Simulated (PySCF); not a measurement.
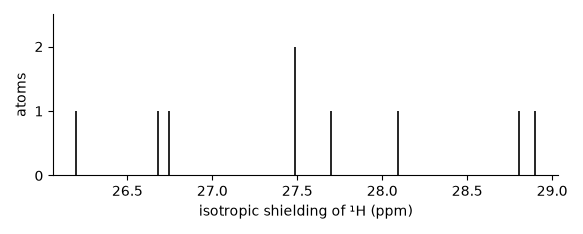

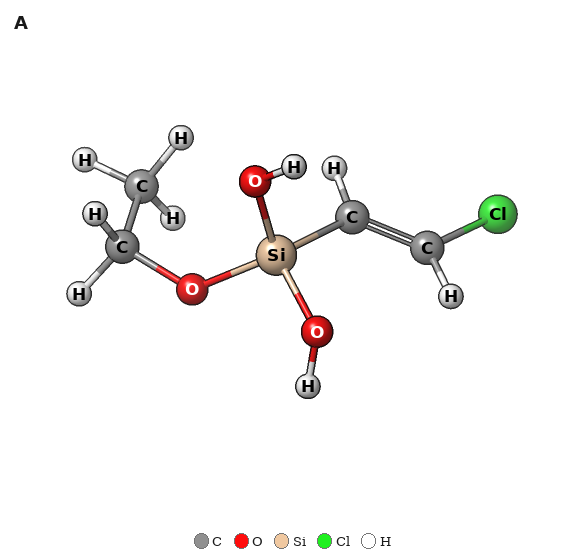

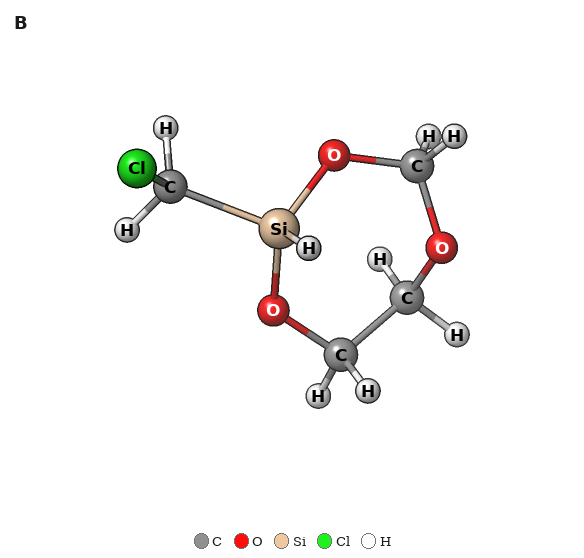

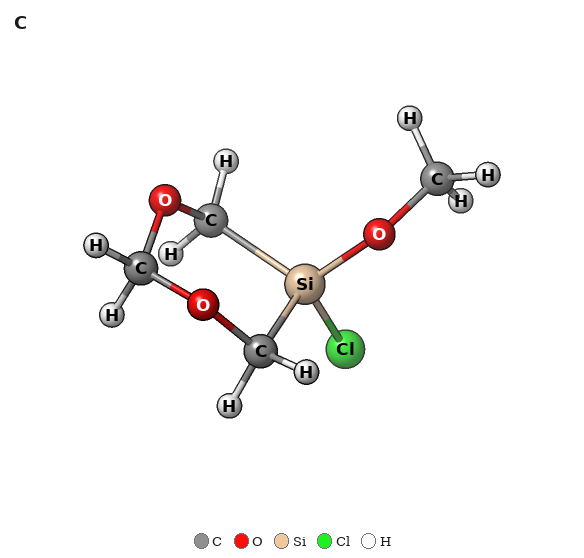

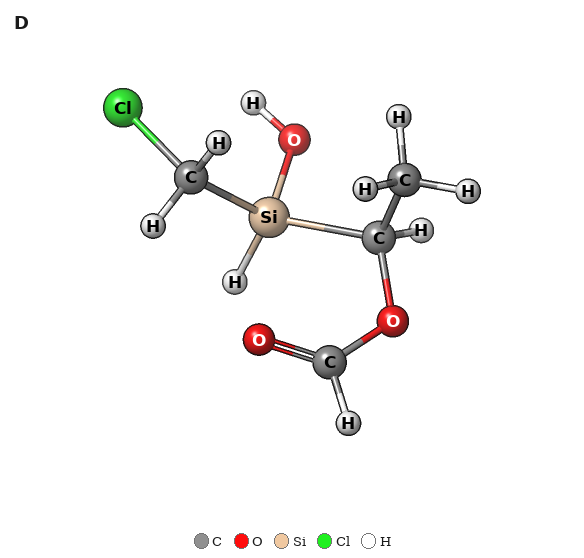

The sticks are computed shieldings of one of the molecules, for one fixed geometry (GFN2-xTB) with near-equal lines merged to their mean. Low shielding means a high chemical shift. Method: GIAO PBE0/pcSseg-1 NMR shielding, non-relativistic, gas phase (PySCF 2.14.0).

Question: Match the spectrum to a structure.

Answer: B, `ClC[Si@H]1OCCOCO1`. Its 9 H atoms give lines at 26.20, 26.68, 26.74, 27.49 (2 atoms), 27.70, 28.09, 28.81, 28.90 ppm.

The geometry is semi-empirical. Around Si such bond lengths and angles can be off by a tenth of an ångström or more and by several degrees, and values that hang on the shape move with them.

Cost: 4 timed runs behind this (PBE0/pcSseg-1 NMR shielding; inputs of 18 atoms) took 31 to 38 s of wall time each, on one thread of Intel Xeon 6975P-C. The hosts were shared with other jobs, which can slow a run.
